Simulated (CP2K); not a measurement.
# AM1 run of SnH3O (SMILES [O][SnH3])

What is the energy change on altering one bond length of SnH3O at AM1? 

The calculation is run with CP2K 2026.2.

5 further runs of the same task are left out: 3 that didn't finish, 2 set aside as unsound or not needed.

### Step 1. The structure to begin with

The species is SnH3O (5 atoms), meant as a doublet with charge 0. As SMILES, `[O][SnH3]`. The shape comes from GFN2-xTB, which is rough for such elements, and wasn't checked as a minimum.

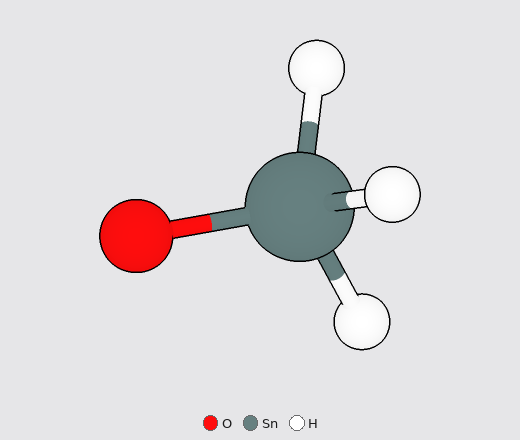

The structure, seen from a chosen angle (oxygen red, tin teal, hydrogen white).

### Step 2. A single-point energy at AM1

Contents of qs.inp:

```
&GLOBAL
  PROJECT_NAME qs
  RUN_TYPE ENERGY
  PRINT_LEVEL MEDIUM
&END
&FORCE_EVAL
  METHOD QS
  &DFT
    MULTIPLICITY 2
    LSD T
    &QS
      METHOD AM1
      EPS_DEFAULT 1.0E-10
      &SE
        &COULOMB
          CUTOFF [angstrom] 50
          RC_RANGE [angstrom] 0
        &END
        &EXCHANGE
          CUTOFF [angstrom] 50
          RC_RANGE [angstrom] 0
        &END
      &END
    &END
    &POISSON
      PERIODIC NONE
      POISSON_SOLVER ANALYTIC
    &END
    &SCF
      SCF_GUESS ATOMIC
      EPS_SCF 1.0E-07
      MAX_SCF 150
      ADDED_MOS 2
      &DIAGONALIZATION
        ALGORITHM STANDARD
      &END
      &MIXING
        METHOD DIRECT_P_MIXING
        ALPHA 0.4
      &END
    &END
    &PRINT
      &MOMENTS
        PERIODIC F
        REFERENCE COM
        MAX_MOMENT 1
      &END
      &MO ON
        ENERGIES T
        OCCUPATION_NUMBERS T
        NDIGITS 6
        &EACH
          QS_SCF 0
        &END
        ADD_LAST NUMERIC
      &END
      &HIRSHFELD OFF
      &END
    &END
  &END
  &SUBSYS
    &CELL
      ABC 14.5 14.4 14.8
      PERIODIC NONE
    &END
    &COORD
      UNIT bohr
      O     -1.2801005     0.3400940     3.1737950
      Sn    -0.0338072     0.0135682     0.0224499
      H     -2.0007475     1.1368970    -2.2061608
      H      0.5692989    -3.0375647    -0.6887485
      H      2.7453563     1.5470054    -0.3013546
    &END
    &TOPOLOGY
      &CENTER_COORDINATES
      &END
    &END
  &END
&END
```

Launch:

```sh
OMP_NUM_THREADS=1 cp2k.psmp -i qs.inp -o qs.out
```

Standard output:

```text
CP2K| version string:                                       CP2K version 2026.2
 CP2K| Input file name                                                    qs.inp

 GLOBAL| Basis set file name                                           BASIS_SET
 GLOBAL| Potential file name                                           POTENTIAL
 GLOBAL| Coordinate file name                                      __STD_INPUT__
 GLOBAL| Method name                                                        CP2K
 GLOBAL| Project name                                                         qs
 GLOBAL| Run type                                                         ENERGY
 GLOBAL| FFT library                                                       FFTW3
 GLOBAL| Diagonalization library                                       ScaLAPACK
 GLOBAL| Global print level                                               MEDIUM
 GLOBAL| Total number of message passing processes                             1
 GLOBAL| Number of threads for this process                                    1
 GLOBAL| CPU model name                                                  UNKNOWN

 CELL| Volume [angstrom^3]:                                          3090.240000
 CELL| Vector a [angstrom]:      14.500     0.000     0.000   |a| =    14.500000
 CELL| Vector b [angstrom]:       0.000    14.400     0.000   |b| =    14.400000
 CELL| Vector c [angstrom]:       0.000     0.000    14.800   |c| =    14.800000
 CELL| Angle (b,c), alpha [degree]:                                    90.000000
 CELL| Angle (a,c), beta  [degree]:                                    90.000000
 CELL| Angle (a,b), gamma [degree]:                                    90.000000
 CELL| Numerically orthorhombic:                                             YES
 CELL| Periodicity                                                          NONE

 GENERATE|  Preliminary Number of Bonds generated:                             0
 GENERATE|  Achieved consistency in connectivity generation.

                                   2008 - 2015

 SEMIEMPIRICAL|                             Coulomb Integral cutoff/taper values
 SEMIEMPIRICAL| Cutoff [a.u.]                                             94.486
 SEMIEMPIRICAL| Taper  [a.u.]                                             94.486
 SEMIEMPIRICAL| Range  [a.u.]                                              0.000

 SEMIEMPIRICAL|                            Exchange Integral cutoff/taper values
 SEMIEMPIRICAL| Cutoff [a.u.]                                             94.486
 SEMIEMPIRICAL| Taper  [a.u.]                                             94.486
 SEMIEMPIRICAL| Range  [a.u.]                                              0.000

 ATOMIC KIND INFORMATION

  1. Atomic kind: O                                     Number of atoms:       1

     Orbital Basis Set                                             Oxygen_STO-6G

       Number of orbital shell sets:                                           2
       Number of orbital shells:                                               2
       Number of primitive Cartesian functions:                               12
       Number of Cartesian basis functions:                                    4
       Number of spherical basis functions:                                    4
       Norm type:                                                              2

     AE Potential information for                                         Oxygen
       Gaussian exponent of the core charge distribution:               3.753049
       Electronic configuration (s p d ...):                       2   4   0   0

  2. Atomic kind: Sn                                    Number of atoms:       1

     Orbital Basis Set                                                Tin_STO-6G

       Number of orbital shell sets:                                           2
       Number of orbital shells:                                               2
       Number of primitive Cartesian functions:                               12
       Number of Cartesian basis functions:                                    4
       Number of spherical basis functions:                                    4
       Norm type:                                                              2

     AE Potential information for                                            Tin
       Gaussian exponent of the core charge distribution:               1.005986
       Electronic configuration (s p d ...):                       2   2   0   0

  3. Atomic kind: H                                     Number of atoms:       3

     Orbital Basis Set                                           Hydrogen_STO-6G

       Number of orbital shell sets:                                           1
       Number of orbital shells:                                               1
       Number of primitive Cartesian functions:                                6
       Number of Cartesian basis functions:                                    1
       Number of spherical basis functions:                                    1
       Norm type:                                                              2

     AE Potential information for                                       Hydrogen
       Gaussian exponent of the core charge distribution:              12.500000
       Electronic configuration (s p d ...):                       1   0   0   0

 MOLECULE KIND INFORMATION

 All atoms are their own molecule, skipping detailed information

 TOTAL NUMBERS AND MAXIMUM NUMBERS

  Total number of            - Atomic kinds:                                   3
                             - Atoms:                                          5
                             - Shell sets:                                     7
                             - Shells:                                         7
                             - Primitive Cartesian functions:                 42
                             - Cartesian basis functions:                     11
                             - Spherical basis functions:                     11

  Maximum angular momentum of the orbital basis functions:                     1

 MODULE QUICKSTEP: ATOMIC COORDINATES IN ANGSTROM

   Atom Kind Element         X             Y             Z       Z(eff)     Mass
      1    1 O     8      6.375585      7.774355      8.823475   6.0000  15.9994
      2    2 Sn   50      7.035095      7.601565      7.155855   4.0000 118.7100
      3    3 H     1      5.994235      8.196005      5.976525   1.0000   1.0079
      4    3 H     1      7.354245      5.986975      6.779505   1.0000   1.0079
      5    3 H     1      8.505765      8.413025      6.984505   1.0000   1.0079

 SCF PARAMETERS         Density guess:                                    ATOMIC
                        --------------------------------------------------------
                        max_scf:                                             150
                        max_scf_history:                                       0
                        max_diis:                                              4
                        --------------------------------------------------------
                        eps_scf:                                        1.00E-07
                        eps_scf_history:                                0.00E+00
                        eps_diis:                                       1.00E-01
                        eps_eigval:                                     1.00E-05
                        --------------------------------------------------------
                        level_shift [a.u.]:                             0.000000
                        added MOs                                         2    2
                        --------------------------------------------------------
                        Mixing method:                           DIRECT_P_MIXING
                        --------------------------------------------------------
                        No outer SCF

 PW_GRID| Information for grid number                                          1
 PW_GRID| Cutoff [a.u.]                                                      1.0
 PW_GRID| spherical cutoff:                                                   NO
 PW_GRID|   Bounds   1             -7       7                Points:          15
 PW_GRID|   Bounds   2             -7       7                Points:          15
 PW_GRID|   Bounds   3             -7       7                Points:          15
 PW_GRID| Volume element (a.u.^3)   6.179         Volume (a.u.^3)     20853.9735
 PW_GRID| Grid span                                                    FULLSPACE

 POISSON| Solver                                                        ANALYTIC
 POISSON| Periodicity                                                       NONE

 Extrapolation method: initial_guess

 Spin 1

 Number of electrons:                                                          7
 Number of occupied orbitals:                                                  7
 Number of molecular orbitals:                                                 9

 Spin 2

 Number of electrons:                                                          6
 Number of occupied orbitals:                                                  6
 Number of molecular orbitals:                                                 8

 Number of orbital functions:                                                 11
 Number of independent orbital functions:                                     11

 SCF WAVEFUNCTION OPTIMIZATION

  Step     Update method      Time    Convergence         Total energy    Change
  ------------------------------------------------------------------------------
     1 P_Mix/Diag. 0.40E+00    0.0     0.38946606       -13.9858109945 -1.40E+01
     2 P_Mix/Diag. 0.40E+00    0.0     0.24032399       -14.6687261795 -6.83E-01
     3 P_Mix/Diag. 0.40E+00    0.0     0.23301420       -15.1682295664 -5.00E-01
     4 P_Mix/Diag. 0.40E+00    0.0     0.23001952       -15.5178285491 -3.50E-01
     5 P_Mix/Diag. 0.40E+00    0.0     0.19346777       -15.7509757997 -2.33E-01
     6 P_Mix/Diag. 0.40E+00    0.0     0.15513501       -15.9019956575 -1.51E-01
     7 P_Mix/Diag. 0.40E+00    0.0     0.12213502       -15.9984032968 -9.64E-02
     8 P_Mix/Diag. 0.40E+00    0.0     0.09543204       -16.0595838259 -6.12E-02
     9 DIIS/Diag.  0.61E-02    0.0     0.14104279       -16.0983768397 -3.88E-02
    10 P_Mix/Diag. 0.40E+00    0.0     0.00467168       -16.1679781786 -6.96E-02
    11 DIIS/Diag.  0.54E-03    0.0     0.00620245       -16.1680020847 -2.39E-05
    12 DIIS/Diag.  0.11E-02    0.0     0.00441481       -16.1681022037 -1.00E-04
    13 DIIS/Diag.  0.15E-02    0.0     0.00116634       -16.1680438645  5.83E-05
    14 DIIS/Diag.  0.13E-02    0.0     0.00027305       -16.1680611871 -1.73E-05
    15 DIIS/Diag.  0.14E-02    0.0     0.01943339       -16.1680572133  3.97E-06
    16 DIIS/Diag.  0.67E-04    0.0     0.00045707       -16.1682014559 -1.44E-04
    17 DIIS/Diag.  0.35E-04    0.0     0.00016071       -16.1682017011 -2.45E-07
    18 DIIS/Diag.  0.14E-04    0.0     0.00008629       -16.1682017594 -5.83E-08
    19 DIIS/Diag.  0.44E-05    0.0     0.00003439       -16.1682017695 -1.01E-08
    20 DIIS/Diag.  0.29E-05    0.0     0.00002181       -16.1682017712 -1.72E-09
    21 DIIS/Diag.  0.16E-05    0.0     0.00001527       -16.1682017716 -3.43E-10
    22 DIIS/Diag.  0.72E-06    0.0     0.00000883       -16.1682017717 -1.43E-10
    23 DIIS/Diag.  0.34E-06    0.0     0.00000245       -16.1682017718 -5.24E-11
    24 DIIS/Diag.  0.24E-06    0.0     0.00000219       -16.1682017718 -9.27E-12
    25 DIIS/Diag.  0.17E-06    0.0     0.00000075       -16.1682017718 -3.50E-12
    26 DIIS/Diag.  0.15E-06    0.0     0.00000079       -16.1682017718 -5.33E-14
    27 DIIS/Diag.  0.92E-07    0.0     0.00000085       -16.1682017718 -6.96E-13
    28 DIIS/Diag.  0.12E-06    0.0     0.00000042       -16.1682017718  2.81E-13
    29 DIIS/Diag.  0.11E-06    0.0     0.00000012       -16.1682017718 -3.23E-13
    30 DIIS/Diag.  0.97E-07    0.0     0.00000010       -16.1682017718 -8.88E-14

  *** SCF run converged in    30 steps ***

  Core-core repulsion energy [eV]:                            350.92557812133515
  Core Hamiltonian energy [eV]:                              -700.51550962513841
  Two-electron integral energy [eV]:                         -180.73842635598507
  Electronic energy [eV]:                                    -790.88472280313101

  Total energy [eV]:                                         -439.95914468179581

  Atomic reference energy [eV]:                               443.46923469800748
  Heat of formation [kcal/mol]:                                80.94460512634613

 MO| ALPHA EIGENVALUES AND OCCUPATION NUMBERS
 MO|
 MO|  Index      Eigenvalue [a.u.]        Eigenvalue [eV]             Occupation
 MO|      1              -1.310998             -35.674082               1.000000
 MO|      2              -0.614284             -16.715527               1.000000
 MO|      3              -0.569754             -15.503789               1.000000
 MO|      4              -0.527332             -14.349445               1.000000
 MO|      5              -0.485893             -13.221822               1.000000
 MO|      6              -0.433915             -11.807421               1.000000
 MO|      7              -0.417081             -11.349353               1.000000
 MO|      8              -0.011995              -0.326410               0.000000
 MO|      9               0.044102               1.200068               0.000000
 MO| Sum:                                                               7.000000
 MO| E(Fermi):           -0.417081 a.u.        -11.349353 eV
 MO| Band gap:            0.405086 a.u.         11.022943 eV

 MO| BETA EIGENVALUES AND OCCUPATION NUMBERS
 MO|
 MO|  Index      Eigenvalue [a.u.]        Eigenvalue [eV]             Occupation
 MO|      1              -1.177900             -32.052287               1.000000
 MO|      2              -0.604272             -16.443080               1.000000
 MO|      3              -0.507534             -13.810706               1.000000
 MO|      4              -0.461237             -12.550887               1.000000
 MO|      5              -0.449551             -12.232894               1.000000
 MO|      6              -0.403921             -10.991244               1.000000
 MO|      7              -0.048412              -1.317361               0.000000
 MO|      8              -0.003851              -0.104784               0.000000
 MO| Sum:                                                               6.000000
 MO| E(Fermi):           -0.403921 a.u.        -10.991244 eV
 MO| Band gap:            0.355509 a.u.          9.673883 eV

 POPULATION ANALYSIS

 # Atom  Element  Kind  Atomic population (alpha,beta)   Net charge  Spin moment
      1     O        1           3.703493     2.712078    -0.415572     0.991415
      2     Sn       2           1.442600     1.641756     0.915645    -0.199156
      3     H        3           0.590806     0.602159    -0.192965    -0.011353
      4     H        3           0.631095     0.522943    -0.154038     0.108152
      5     H        3           0.632006     0.521064    -0.153070     0.110942
 # Total charge and spin         7.000000     6.000000     0.000000

 SE_DIPOLE| Dipole type                                             non-periodic
 SE_DIPOLE| Moment [a.u.]          -0.32608160       0.10383431       0.58031679
 SE_DIPOLE| Moment [Debye]         -0.82881667       0.26392048       1.47501801
 SE_DIPOLE| Derivative [a.u.]       0.00000000       0.00000000       0.00000000

 ENERGY| Total FORCE_EVAL ( QS ) energy [hartree]            -16.168201771766647

 MEMORY| Estimated peak process memory [MiB]                                 138

 -------------------------------------------------------------------------------
 ----                             MULTIGRID INFO                            ----
 -------------------------------------------------------------------------------
 total grid count     :           930              cutoff [a.u.]            1.00

 -------------------------------------------------------------------------------
 -                                                                             -
 -                                T I M I N G                                  -
 -                                                                             -
 -------------------------------------------------------------------------------
 SUBROUTINE                       CALLS  ASD         SELF TIME        TOTAL TIME
                                MAXIMUM       AVERAGE  MAXIMUM  AVERAGE  MAXIMUM
 CP2K                                 1  1.0    0.004    0.004    0.101    0.101
 qs_energies                          1  2.0    0.000    0.000    0.090    0.090
 scf_env_do_scf                       1  3.0    0.000    0.000    0.088    0.088
 scf_env_do_scf_inner_loop           30  4.0    0.002    0.002    0.088    0.088
 qs_scf_new_mos                      30  5.0    0.000    0.000    0.066    0.066
 calculate_dm_sparse                 60  6.0    0.000    0.000    0.047    0.047
 cp_dbcsr_plus_fm_fm_t               60  7.0    0.001    0.001    0.046    0.046
 dbcsr_multiply_generic              60  8.0    0.002    0.002    0.035    0.035
 make_m2s                           120  9.0    0.001    0.001    0.019    0.019
 qs_ks_update_qs_env                 30  5.0    0.000    0.000    0.017    0.017
 rebuild_ks_matrix                   30  6.0    0.000    0.000    0.016    0.016
 build_se_fock_matrix                30  7.0    0.000    0.000    0.016    0.016
 build_fock_matrix_coulomb           30  8.0    0.002    0.002    0.013    0.013
 dbcsr_finalize                    1039 10.3    0.003    0.003    0.011    0.011
 dbcsr_complete_redistribute        180  8.3    0.004    0.004    0.009    0.009
 -------------------------------------------------------------------------------

 -------------------------------------------------------------------------------
```

Wall time 0.49 s (1 thread of Arm Neoverse N1, shared host); peak memory 0.13 GiB.

(Part 1 of 2 ends here.)
